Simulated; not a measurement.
# Mg on the Ga site in GaAs: how the atoms around it move

Mg on the Ga site in GaAs, a crystal with space group F4̄3m: charge state +1, in a supercell of 54 atoms. The atoms were relaxed with r²SCAN.

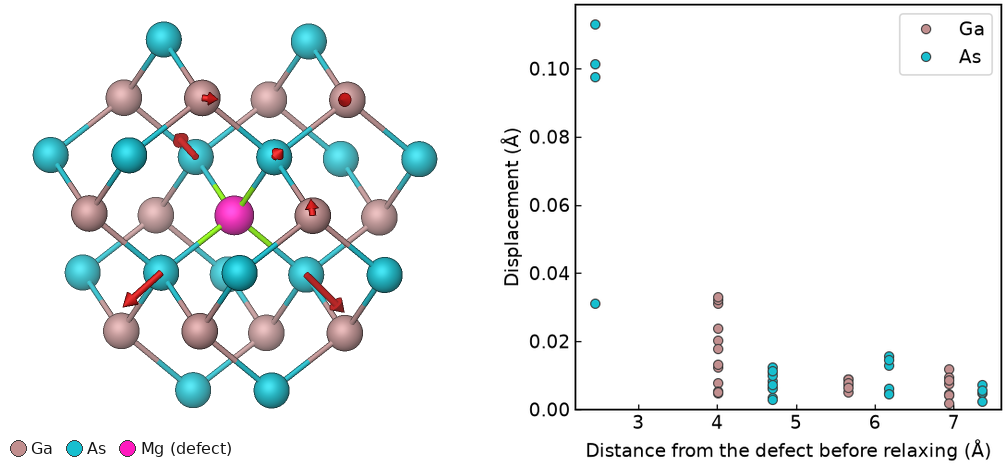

Left: the surroundings of the defect before relaxing, with arrows 13 times as long as the displacements. Right: how far each other atom moves.

The nearest neighbours of the Mg atom are four As. Their distance from it grows from 2.45 to 2.54 Å on average. The largest displacement of another atom is 0.11 Å; beyond 6.0 Å, half the shortest distance between a defect and its periodic image, no atom moves by more than 0.02 Å.

Measured cost: 13 s on 1 × NVIDIA GB200 (shared by up to 2 runs) with 32 threads of Arm Neoverse V2, shared host (relaxation of atoms, r2SCAN, MgGa26As27, 54 atoms, charge +1, k-mesh 2×2×2, cutoff 500 eV).
